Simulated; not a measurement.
# Scatterers in a Se chain started as a zigzag

Aim: how strongly do single defects scatter electrons in this chain?

Method: DFT LDA, plane waves, PAW; relaxation of a chain's period, in the first sound run; inputs show where later runs differ.

## Step 1: The starting structure

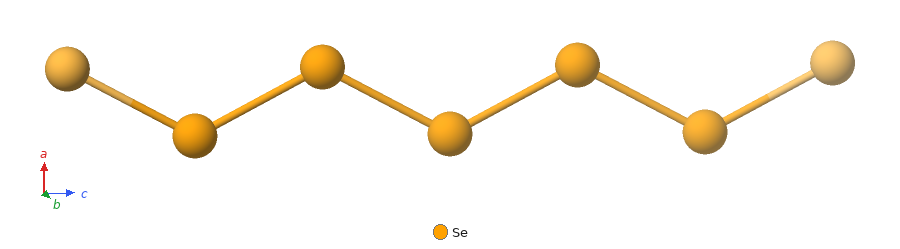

The starting structure, seen from the side, with the c axis across the page (selenium orange). 1×1×2 cells are drawn. Some periodic images of atoms are drawn too.

The cell holds 2 atoms: 2 Se. Cell: a = 9.000 Å, b = 7.500 Å, c = 4.026 Å, α = 90.0°, β = 90.0°, γ = 90.0°. Vacuum lies along a and b. The structure's axis is c.

## Step 2: Relaxation of atoms and period

Band widths follow the bond lengths, so the chain is relaxed first. The atoms and the third cell vector are free; the box across stays fixed as vacuum. Moments are seeded so that a magnetic state can form if it lies lower. A Fermi-Dirac smearing is set since the result may be a metal. The pressure printed is a third of the stress's trace over the whole box, vacuum included; only the stress along the axis is relaxed.

input.yaml reads:

```yaml
crystal:
  lattice:
    - [9.0, 0.0, 0.0]
    - [0.0, 7.5, 0.0]
    - [0.0, 0.0, 4.0262410234]
  atoms:
    - { symbol: Se, position: [0.440533602, 0.5, 0.0], spin: 0.3 }
    - { symbol: Se, position: [0.559466398, 0.5, 0.5], spin: 0.3 }
magnetization:
  spin_polarized: true
kpoints:
  mp_grid: { grid: [1, 1, 20] }
scf:
  occupations: { method: fermi_dirac, width: 0.05 }
hamiltonian:
  xc: lda
relax:
  cell: { fix: [a, b, alpha, beta, gamma] }
  max_steps: 60
```

Started as:

```console
$ dft run input.yaml --threads 4 --pin off --max-ram 8192MiB --backend cpu --events-out ev --progress --plain --runs-dir out
```

Numbers of over 12 decimals in the logs are rounded to 6 here.

The program printed:

```text
Engine: dft, x86_64-unknown-linux-gnu
Pseudopotentials: kind: paw
Pseudopotential: Se, paw, valence charge 16, recommended cutoff 420 eV (normal), Se.paw
Functional definition: SPW92
  exchange = slater_x
  correlation = pw_c
Crystal: 2 atoms, lattice volume = 271.771 Å³
Basis set: ecut = 420 eV, 5335 PW (Γ)
Bands: 21, of which v1, the nominal top of the filled ones, is band 16 counted from 1 (15 counted from 0)
Symmetry: 8 space group operations
Space group: Pmma (ITA 51), of the structure as read, at distance tolerance 6.5e-5 Å
Magnetic group: BNS 51.289 (UNI 387), of the structure as read, at distance tolerance 6.5e-5 Å
k-points: 11 of 20
Non-local potential: Se, projectors of the file, l = 0: 2, l = 1: 2, l = 2: 3, l = 3: 1
PAW form: soft (Blöchl's): semilocal exchange-correlation on the pseudo side does not see the compensation charge
PAW frozen core: Se, regenerated for the run's functional, and the local potential with it (the file was generated under x = pbe(κ = 0.804, μ = 0.219515), c = pbe(β = 0.066725))
PAW one-centre angular grid: Se, 590 points (default); XC on 64 Gauss nodes
Initial density: superposition of atomic densities (neutral atoms: chi_scale 0, normalization atom)
Starting moments: Σ|m| = 0.6 μB on 2 of 2 sites
Initial wavefunctions: pseudopotential atomic-orbital guess
Functional: x = slater, c = lda
iter 1 solved again at ethr=4.86e-4 eV; its pass at ethr=3.10e-3 eV (dr2=1.55e-1 eV) is discarded
SCF iter   1: F=—  HF=-10765.359093 eV  |F-HF|=—  |Δ(HF+E_count)|=         —  Δρ=1.13e-2 (↑1.13e-2 ↓1.09e-2)  dr2=1.56e-1  dr2_m=2.59e-1  M=0.021 μB ∫|m|=0.030 μB  β_m=0.30  ethr=4.86e-4  ⟨swp⟩=1.0  Hψ=3005  notcnv=0
preconditioner: auto → Resta (q_TF=auto, 1.910 Å⁻¹)  ε∞=1.6  [insulator: Δε(μ)=0.202 eV  Ē_g=9.133 eV  σ=0.050 eV  W_gap=0.77  n_scr=38 (ndim 8)  ℏωp=7.1 eV  f_vac=0.724  D(μ)=0.50/eV (n_scr^D=0)  ε∞_Penn≈1.6  vacuum switching on, ρ_ref=6.0e-3 e/Å³]
spin=Collinear: Resta preconditioning applied to the charge; magnetization (m = ρ↑ − ρ↓) channel mixes plain (no charge-response kernel on spin).
SCF iter   2: F=—  HF=-10765.345538 eV  |F-HF|=—  |Δ(HF+E_count)|=   1.36e-2  Δρ=7.91e-3 (↑7.91e-3 ↓7.59e-3)  dr2=6.82e-2  dr2_m=1.27e-1  M=0.014 μB ∫|m|=0.022 μB  β_m=0.30  ethr=4.86e-4  ⟨swp⟩=1.9  Hψ=517  notcnv=0
SCF iter   3: F=—  HF=-10765.335822 eV  |F-HF|=—  |Δ(HF+E_count)|=   9.72e-3  Δρ=5.08e-3 (↑5.08e-3 ↓5.00e-3)  dr2=1.41e-3  dr2_m=6.27e-2  M=0.010 μB ∫|m|=0.016 μB  β_m=0.30  ethr=2.13e-4  ⟨swp⟩=2.4  Hψ=715  notcnv=0
SCF iter   4: F=—  HF=-10765.339390 eV  |F-HF|=—  |Δ(HF+E_count)|=   3.57e-3  Δρ=3.54e-3 (↑3.52e-3 ↓3.54e-3)  dr2=2.38e-4  dr2_m=3.09e-2  M=0.007 μB ∫|m|=0.012 μB  β_m=0.30  ethr=4.41e-6  ⟨swp⟩=2.2  Hψ=783  notcnv=0
SCF iter   5: F=—  HF=-10765.341454 eV  |F-HF|=—  |Δ(HF+E_count)|=   2.06e-3  Δρ=2.49e-3 (↑2.45e-3 ↓2.49e-3)  dr2=2.03e-5  dr2_m=1.52e-2  M=0.005 μB ∫|m|=0.009 μB  β_m=0.30  ethr=7.44e-7  ⟨swp⟩=2.0  Hψ=668  notcnv=0
SCF iter   6: F=—  HF=-10765.342435 eV  |F-HF|=—  |Δ(HF+E_count)|=   9.80e-4  Δρ=1.74e-3 (↑1.74e-3 ↓1.73e-3)  dr2=1.14e-6  dr2_m=7.50e-3  M=0.004 μB ∫|m|=0.006 μB  β_m=0.30  ethr=6.36e-8  ⟨swp⟩=2.0  Hψ=814  notcnv=0
SCF iter   7: F=—  HF=-10765.342926 eV  |F-HF|=—  |Δ(HF+E_count)|=   4.92e-4  Δρ=1.22e-3 (↑1.22e-3 ↓1.22e-3)  dr2=3.53e-7  dr2_m=3.70e-3  M=0.003 μB ∫|m|=0.005 μB  β_m=0.30  ethr=3.56e-9  ⟨swp⟩=2.0  Hψ=820  notcnv=0
Mixer restart at iter 7: flushing history
spin-set hold released at iteration 7 (site moments contracting): the magnetisation degrees of freedom join the quasi-Newton model from the next iteration; the mixer history was flushed
SCF iter   8: F=—  HF=-10765.343174 eV  |F-HF|=—  |Δ(HF+E_count)|=   2.48e-4  Δρ=8.56e-4 (↑8.56e-4 ↓8.55e-4)  dr2=1.77e-7  dr2_m=1.82e-3  M=0.002 μB ∫|m|=0.004 μB  β_m=0.65  ethr=1.10e-9  ⟨swp⟩=2.4  Hψ=846  notcnv=0
SCF iter   9: F=—  HF=-10765.343428 eV  |F-HF|=—  |Δ(HF+E_count)|=   2.54e-4  Δρ=1.44e-5 (↑1.44e-5 ↓1.35e-5)  dr2=1.51e-8  dr2_m=4.85e-7  M=0.000 μB ∫|m|=0.000 μB  β_m=0.80  ethr=3.13e-10  ⟨swp⟩=5.1  Hψ=1748  notcnv=0
SCF iter  10: F=—  HF=-10765.343429 eV  |F-HF|=—  |Δ(HF+E_count)|=   2.93e-7  Δρ=4.45e-6 (↑4.19e-6 ↓4.45e-6)  dr2=3.31e-9  dr2_m=4.61e-8  M=0.000 μB ∫|m|=0.000 μB  β_m=0.90  ethr=4.73e-11  ⟨swp⟩=4.0  Hψ=1439  notcnv=0
SCF iter  11: F=—  HF=-10765.343429 eV  |F-HF|=—  |Δ(HF+E_count)|=   4.52e-8  Δρ=9.36e-7 (↑9.36e-7 ↓6.28e-7)  dr2=5.08e-9  dr2_m=7.79e-10  M=0.000 μB ∫|m|=0.000 μB  β_m=0.74  ethr=1.03e-11  ⟨swp⟩=3.8  Hψ=1331  notcnv=0
SCF iter  12: F=—  HF=-10765.343429 eV  |F-HF|=—  |Δ(HF+E_count)|=   1.09e-8  Δρ=2.58e-7 (↑2.47e-7 ↓2.58e-7)  dr2=2.74e-12  dr2_m=1.58e-10  M=0.000 μB ∫|m|=0.000 μB  β_m=0.87  ethr=1.03e-11  ⟨swp⟩=3.0  Hψ=1254  notcnv=0
SCF iter  13: F=-10765.343429 eV  HF=-10765.343429 eV  |F-HF|=3.64e-12  |Δ(HF+E_count)|=  2.07e-10  Δρ=7.19e-9 (↑7.19e-9 ↓5.11e-9)  dr2=1.69e-13  dr2_m=5.08e-14  M=0.000 μB ∫|m|=0.000 μB  ethr=1.00e-12  ⟨swp⟩=2.0  Hψ=902  notcnv=0
WARN: the starting moments were not kept: the SCF closed with an absolute magnetisation of 4.8e-7 μB, where they sum to 0.6 μB in size (2 sites). That is at most 0.1 of that sum. Measured as dr2_m measures the in/out step, that magnetisation stands 1.8e-14 eV from none, at or under the dr2_threshold of 1.0e-7 eV: it is no larger than a step whose dr2_m would equal this threshold. The system may hold no moment; this S [...]
SCF 1 converged in 13 iterations: F = -10765.343429 eV  dr2 = 1.69e-13
  greatest PAW one-centre occupation: 1.000 electrons in one spin orbital (limit 2), on the Se atom at site 1 (counted from 0), in its partial waves of l = 2
relax step   1: F+E_penalty+E_count = -10765.34342867 eV  Δ(F+E_penalty+E_count) = +0.000e0 eV  max|allowed force component| = 1.307e0 eV/Å  Δτ_max = 0.0000 Å  P = +0.836 GPa  Ω = 271.771 Å³  fix = [a, b, alpha, beta, gamma]  reactions: a +0.819, b +0.070 GPa  (13 SCF iters, dr2 threshold 1.00e-7 eV, accepted)
Crystal: 2 atoms, lattice volume = 269.511 Å³
Basis set: ecut = 420 eV, 5275 PW (Γ)
Initial density: handed on by an earlier stage of this run
Starting moments: Σ|m| = 0.6 μB on 2 of 2 sites; this step starts from the density that it was given
Initial wavefunctions: those handed on with the density
iter 1 solved again at ethr=1.02e-4 eV; its pass at ethr=3.10e-3 eV (dr2=3.25e-2 eV) is discarded
SCF iter   1: F=—  HF=-10765.411553 eV  |F-HF|=—  |Δ(HF+E_count)|=         —  Δρ=3.25e-3 (↑3.25e-3 ↓2.58e-3)  dr2=3.24e-2  dr2_m=1.46e-2  M=-0.007 μB ∫|m|=0.016 μB  β_m=0.30  ethr=1.02e-4  ⟨swp⟩=1.2  Hψ=2423  notcnv=0
[...]
SCF 3 converged in 8 iterations: F = -10765.409345 eV  dr2 = 3.57e-11
relax step   3: F+E_penalty+E_count = -10765.40934494 eV  Δ(F+E_penalty+E_count) = -6.282e-3 eV  max|allowed force component| = 1.258e-1 eV/Å  Δτ_max = 0.0172 Å  P = +0.056 GPa  Ω = 270.849 Å³  energy of the carried Pulay correction = +3.263e-5 eV  fix = [a, b, alpha, beta, gamma]  reactions: a -0.092, b +0.078 GPa  (8 SCF iters, dr2 threshold 2.00e-7 eV, accepted)
[...]
relax step   4: F+E_penalty+E_count = -10765.27879065 eV  Δ(F+E_penalty+E_count) = +1.306e-1 eV  max|allowed force component| = 1.178e0 eV/Å  Δτ_max = 0.1262 Å  P = +0.391 GPa  Ω = 284.139 Å³  energy of the carried Pulay correction = -4.202e-4 eV  fix = [a, b, alpha, beta, gamma]  (8 SCF iters, dr2 threshold 2.00e-7 eV, rejected (line search))
[...]
relax step   5: F+E_penalty+E_count = -10765.41262738 eV  Δ(F+E_penalty+E_count) = -3.282e-3 eV  max|allowed force component| = 2.474e-1 eV/Å  Δτ_max = 0.0423 Å  P = +0.020 GPa  Ω = 277.179 Å³  energy of the carried Pulay correction = -1.876e-4 eV  fix = [a, b, alpha, beta, gamma]  reactions: a +0.159, b +0.074 GPa  (8 SCF iters, accepted)
[...]
relax step   6: F+E_penalty+E_count = -10765.41585443 eV  Δ(F+E_penalty+E_count) = -3.227e-3 eV  max|allowed force component| = 8.853e-2 eV/Å  Δτ_max = 0.0259 Å  P = +0.049 GPa  Ω = 273.394 Å³  energy of the carried Pulay correction = -5.694e-5 eV  fix = [a, b, alpha, beta, gamma]  reactions: a -0.063, b +0.075 GPa  (7 SCF iters, dr2 threshold 2.00e-7 eV, accepted)
[...]
relax step   7: F+E_penalty+E_count = -10765.41754778 eV  Δ(F+E_penalty+E_count) = -1.693e-3 eV  max|allowed force component| = 7.499e-3 eV/Å  Δτ_max = 0.0092 Å  P = +0.031 GPa  Ω = 274.881 Å³  energy of the carried Pulay correction = -1.086e-4 eV  fix = [a, b, alpha, beta, gamma]  reactions: a -0.007, b +0.075 GPa  (6 SCF iters, dr2 threshold 2.00e-7 eV, accepted)
Initial wavefunctions: pseudopotential atomic-orbital guess (no wavefunctions were taken with the density)
iter 1 solved again at ethr=8.79e-8 eV; its pass at ethr=3.10e-3 eV (dr2=2.81e-5 eV) is discarded
SCF iter   1: F=—  HF=-10765.414378 eV  |F-HF|=—  |Δ(HF+E_count)|=         —  Δρ=7.85e-5 (↑7.85e-5 ↓7.85e-5)  dr2=2.17e-6  dr2_m=5.20e-11  M=-0.000 μB ∫|m|=0.000 μB  β_m=0.30  ethr=8.79e-8  ⟨swp⟩=3.2  Hψ=3506  notcnv=0
preconditioner: auto → Resta (q_TF=auto, 1.906 Å⁻¹)  ε∞=1.6  [insulator: Δε(μ)=0.262 eV  Ē_g=9.319 eV  σ=0.050 eV  W_gap=0.86  n_scr=38 (ndim 8)  ℏωp=7.3 eV  f_vac=0.730  D(μ)=0.64/eV (n_scr^D=0)  ε∞_Penn≈1.6  vacuum switching on, ρ_ref=6.3e-3 e/Å³]
spin=Collinear: Resta preconditioning applied to the charge; magnetization (m = ρ↑ − ρ↓) channel mixes plain (no charge-response kernel on spin).
SCF iter   2: F=—  HF=-10765.415651 eV  |F-HF|=—  |Δ(HF+E_count)|=   1.27e-3  Δρ=5.49e-5 (↑5.49e-5 ↓5.49e-5)  dr2=7.95e-7  dr2_m=2.73e-11  M=-0.000 μB ∫|m|=0.000 μB  β_m=0.53  ethr=6.79e-9  ⟨swp⟩=2.0  Hψ=556  notcnv=0
SCF iter   3: F=—  HF=-10765.417442 eV  |F-HF|=—  |Δ(HF+E_count)|=   1.79e-3  Δρ=1.18e-5 (↑1.18e-5 ↓1.18e-5)  dr2=1.18e-7  dr2_m=2.00e-12  M=-0.000 μB ∫|m|=0.000 μB  β_m=0.76  ethr=2.48e-9  ⟨swp⟩=2.6  Hψ=710  notcnv=0
SCF iter   4: F=—  HF=-10765.417640 eV  |F-HF|=—  |Δ(HF+E_count)|=   1.98e-4  Δρ=1.87e-6 (↑1.87e-6 ↓1.87e-6)  dr2=1.10e-8  dr2_m=9.75e-14  M=-0.000 μB ∫|m|=0.000 μB  β_m=0.79  ethr=3.70e-10  ⟨swp⟩=2.6  Hψ=624  notcnv=0
SCF iter   5: F=—  HF=-10765.417649 eV  |F-HF|=—  |Δ(HF+E_count)|=   9.41e-6  Δρ=1.76e-7 (↑1.76e-7 ↓1.76e-7)  dr2=3.23e-10  dr2_m=3.46e-15  M=-0.000 μB ∫|m|=0.000 μB  β_m=0.72  ethr=3.45e-11  ⟨swp⟩=2.5  Hψ=838  notcnv=0
SCF iter   6: F=—  HF=-10765.417649 eV  |F-HF|=—  |Δ(HF+E_count)|=   9.21e-9  Δρ=5.05e-8 (↑5.03e-8 ↓5.05e-8)  dr2=2.62e-11  dr2_m=6.43e-16  M=-0.000 μB ∫|m|=0.000 μB  β_m=0.79  ethr=1.01e-12  ⟨swp⟩=2.0  Hψ=816  notcnv=0
SCF iter   7: F=-10765.417649 eV  HF=-10765.417649 eV  |F-HF|=2.55e-11  |Δ(HF+E_count)|=   2.18e-9  Δρ=9.62e-9 (↑9.62e-9 ↓9.57e-9)  dr2=1.40e-12  dr2_m=3.64e-17  M=-0.000 μB ∫|m|=0.000 μB  ethr=1.00e-12  ⟨swp⟩=5.1  Hψ=1714  notcnv=0
the starting moments were not kept: the SCF closed with an absolute magnetisation of 4.3e-9 μB, where they sum to 0.6 μB in size (2 sites). That is at most 0.1 of that sum. Measured as dr2_m measures the in/out step, that magnetisation stands 2.8e-18 eV from none, at or under the dr2_threshold of 2.0e-11 eV: it is no larger than a step whose dr2_m would equal this threshold.
SCF 8 converged in 7 iterations: F = -10765.417649 eV  dr2 = 1.40e-12
relax step   8: F+E_penalty+E_count = -10765.41764942 eV  Δ(F+E_penalty+E_count) = -1.016e-4 eV  max|allowed force component| = 7.564e-3 eV/Å  Δτ_max = 0.0000 Å  P = +0.031 GPa  Ω = 274.881 Å³  fix = [a, b, alpha, beta, gamma]  reactions: a -0.007, b +0.074 GPa  stress off target by 2.49e-2 GPa on what of the cell is left free  SCF on the basis re-selected at this cell (its energy is not comparable with the rows above)  (7 SCF iters)
basis re-selected at this cell: Δ(F+E_penalty+E_count) = -1.016e-4 eV, ΔP = -0.000 GPa vs the last step (what re-selecting the basis moved, of the pressure what is left beyond the Pulay correction that the steps carried, after the strain that the cell walked since its last selection, with what the two solves' SCF thresholds leave and, on support functions, any second-order correction that the steps lacked; it is no measure of the basis error at this ecutwfc). The dense FFT grid was sized anew with the basis: this SCF ran on 64×54×30 points, the steps before it on 64×54×27, so part of this shift can come from that change (see relax.cell in the input reference). [rest of the remark cut]
SCF converged after 7 iterations
Magnetization: -0.0000 μB (16.0000 up, 16.0000 down)
Absolute magnetization: 0.0000 μB (∫|ρ↑−ρ↓|, with the PAW one-centre terms)
Spin contamination: 0.0000 ħ² per cell (⟨S²⟩ above its minimum at these occupations)
Per-site moments (μB) at R_I (Å): [(-8.271205861098581e-10, 0.967612), (-8.2712035866796e-10, 0.967612)]
Free energy (F): -10765.417649 eV
Harris-Foulkes:  -10765.417649 eV  (|F-HF|=2.55e-11)
Internal energy: -10765.411182 eV  (E = F + TS)
E sigma→0 (E₀):  -10765.414416 eV
Entropy (-TS):   -0.006467 eV (-3.233 meV/atom)
Fermi energy:    -2.911225 eV
--- Per-component energies (eV) ---
  E_band       = -1131.813432
  E_kinetic    = 235.351088
  E_local      = -10440.121494  (includes V_loc(G=0)·N_el)
  E_nonlocal   = -1175.868516
  E_hartree    = 5009.007327
  E_xc         = -204.683092
  E_vxc        = -193.656370  (∫ρ·V_xc dr)
  E_paw        = -3655.127561  (= ΣΔE_a)
  E_vpaw       = 424.468388  (= ΣTr[D̂ρ^β])
  E_aug_tail   = -0.001235  (compensation charges beyond the density's cutoff)
  E_ewald      = -538.402424
  E_core_change = 4.434725  (= ΣΔE_core)
  E_smearing   = -0.006467  (= −TS)
  E_closure    = -0.000000  (closes the sum)
  Σ components = -10765.417649   (vs F -10765.417649, Δ=0.00e0)
--- Forces (eV/Å), atoms counted from 1 ---
  atom   1  Se     0.00756371     0.00000000     0.00000000
  atom   2  Se    -0.00756371     0.00000000     0.00000000
  max |Σ_I F_I| component: 8.67e-19 eV/Å
--- Stress (GPa, compression-positive) ---
       -0.007205       0.000000       0.000000
        0.000000       0.074435       0.000000
        0.000000       0.000000       0.024937
  P = ⅓ Tr σ = 0.0307 GPa (0.307 kbar)
--- Relaxed structure (7 steps of the walk, 6 accepted, 1 SCFs on fresh bases) ---
  F+E_penalty+E_count = -10765.41764942 eV   max|allowed force component| = 7.564e-3 eV/Å   (the final SCF, on the basis selected at the relaxed cell)
  cell:  # Å, volume = 274.8810 Å³
    - [9.0, 0.0, 0.0]
    - [0.0, 7.5, 0.0]
    - [0.0, 0.0, 4.072312]
  atoms:
    - { symbol: Se, position: [0.435295, 0.5, 0.0] }
    - { symbol: Se, position: [0.564705, 0.5, 0.5] }
```

Run time: 12 s. Hardware: 4 threads of AMD EPYC 7B13 (Zen 3), shared host; peak memory 0.62 GiB; 43 s of CPU time.

The steps of the relaxation:

```tsv
step	energy less that of the first step (eV)	largest force component (eV/Å)	pressure (GPa)	volume (Å³)
1	0.0000	1.3071	0.84	271.77
2	-0.0596	0.2195	-0.06	269.51
3	-0.0659	0.1258	0.06	270.85
4	0.0646	1.1782	0.39	284.14
5	-0.0692	0.2474	0.02	277.18
6	-0.0724	0.0885	0.05	273.39
7	-0.0741	0.0075	0.03	274.88
8*	-0.0742	0.0076	0.03	274.88
```

Relaxation steps marked * repeat the geometry before them on a plane-wave basis chosen anew for their cell, so energy and pressure can jump there. Relaxation step 4 was tried and not accepted.

The run keeps the 8 symmetry operations that it works with, so distortions that break them were not tested.

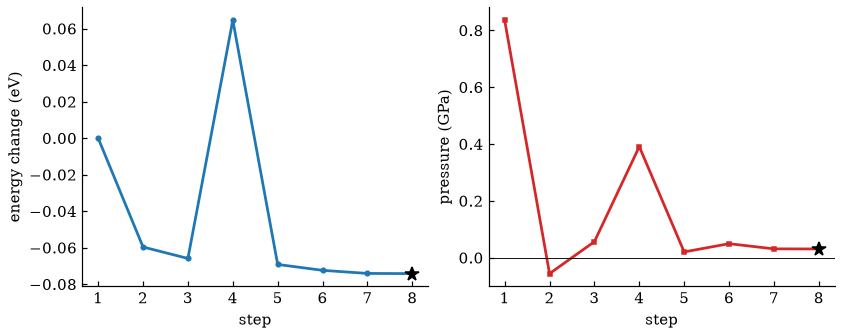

Energy and pressure along the relaxation. Stars mark steps on a basis chosen anew.

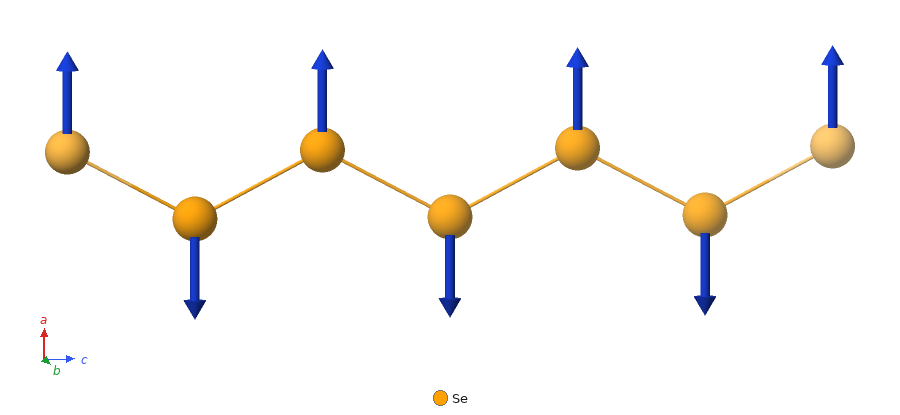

Displacements in the relaxation, exaggerated, measured against the changing cell; the longest in the cell stands for 0.05 Å. 1×1×2 cells are drawn. Some periodic images of atoms are drawn too.

```tsv
cell as run	before	after	change
c (Å)	4.026	4.072	+1.1 %
```

The atoms that moved most (Å, along periodic axes as changes of fractional coordinates times the final cell, across vacuum about the mean position):

```tsv
atom	dx	dy	dz	length
Se1	-0.047	0.000	0.000	0.047
Se2	0.047	0.000	0.000	0.047
```

Final coordinates:

```
Se
1.0
     9.00000    0.00000    0.00000
     0.00000    7.50000    0.00000
     0.00000    0.00000    4.07231
Se
2
Direct
  0.43529 0.50000 0.00000
  0.56471 0.50000 0.50000
```

This step gave:

| Quantity | Value |
| --- | --- |
| energy at zero smearing | -10765.4144 eV |
| cell length along the wire | 4.072 Å |

The cell's length comes to 4.072 Å with no moment.

(Part 1 of 5 ends here.)

[Logs are printed without paths, hosts, clocks, repeated set-up lines and the standing remarks that a program may print on its own settings, such as how far it seeks lower states.]

[Hosts, paths, dates, database ids (printed as entryN), source tags and the programs' standing remarks are cut or masked in the printed files.]
